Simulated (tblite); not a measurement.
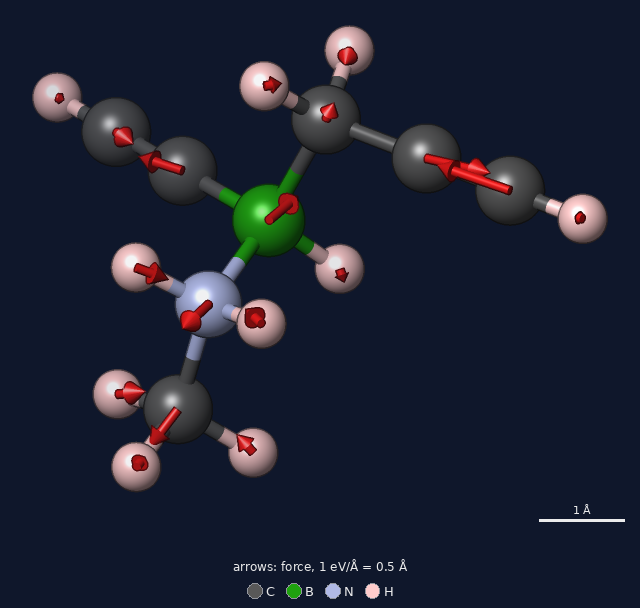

Starting geometry of C₆H₁₀BN with the computed forces as red arrows. Style: ball-and-stick. Shown from a free direction.

These are results of GFN2-xTB geometry optimisation, gas phase in tblite 0.8.0, not measurements. 

What follows when this structure is relaxed?

Answer. It isn't relaxed: the largest force vector, on a C atom, is 2.09 eV/Å. The final displacements have little in common with the starting forces (cosine between the two patterns 0.12). After 103 geometry steps the energy has fallen by 0.302 eV. An H atom moves most after the best rigid fit: 1.01 Å. Largest moves by element: H 1.01 Å, C 0.67 Å, B 0.30 Å, N 0.29 Å. Some distances before and after: B–N 1.560 → 1.648 Å, B–C 1.621 → 1.649 Å, H–N 1.044 → 1.017 Å, C–H 1.115 → 1.089 Å. Among the angles between lasting bonds that change: C–C–C 178.9° → 173.0°, C–B–N 109.8° → 104.0°, B–N–H 109.8° → 104.4°. Among other motions, groups turn about B–C by about 25°.

The GFN2-xTB geometry optimisation behind this (18 atoms in its input) took 1.1 s of wall time on one thread of Arm Neoverse N1, with a peak memory of 0.18 GiB. The host was shared with other jobs.
